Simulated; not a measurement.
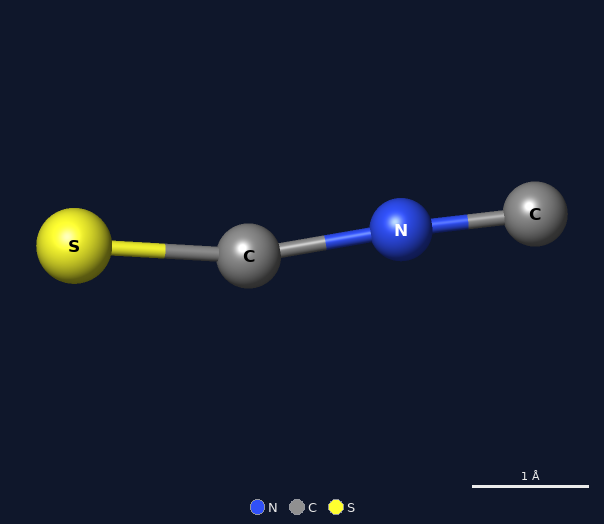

Starting geometry of the run.

Input file:

```yaml
crystal:
  periodic: [false, false, false]
  atoms:
    - {symbol: N, position_ang: [0.613522, -0.104939, 0.423150]}
    - {symbol: C, position_ang: [1.597435, -0.259973, 1.039010]}
    - {symbol: C, position_ang: [-0.557397, 0.057462, -0.205280]}
    - {symbol: S, position_ang: [-1.653561, 0.307460, -1.256879]}
basis:
  gaussian: {orbitals: def2-SVP}
magnetization: {spin_polarized: true, initial_magnetization: 1}
hamiltonian: {xc: pbe, dispersion: d4}
relax: {f_tol: 0.03, max_steps: 250}
```

Command:

```sh
dft run in.yaml --threads 2 --pin off --events-out ev --progress --plain --max-ram 4352MiB
```

What the program printed (its end):

```
mean field -14380.74759654 eV, -528.4827265519 hartree, gradient 2.3e-5 eV, S^2 0.754940; 4 other end points of the search recorded, 0 dependent functions left out
the calculation of the forces begins
reference -14380.74761482 eV, -528.4827272238 hartree; 18, 17 occupied and 42, 43 virtual orbitals, 693 factors
Total energy: -14380.83600437 eV, -528.4859754798 hartree
Atom 0 at     0.565001    -0.098699     0.399417 Å, force     0.003860    -0.000404     0.001448 eV/Å
Atom 1 at     1.629831    -0.246357     0.970757 Å, force    -0.004847     0.000542    -0.001986 eV/Å
Atom 2 at    -0.647485     0.026749    -0.049286 Å, force     0.001801    -0.000298     0.001193 eV/Å
Atom 3 at    -1.547348     0.318317    -1.320887 Å, force    -0.000814     0.000159    -0.000655 eV/Å
Dipole moment:    -0.316515     0.062171    -0.256281 e Å
```

Run time: the run behind this (4 atoms in its input) needed 12 s of wall time on 2 threads of Arm Neoverse V2. The host was shared, and the program was a development build.
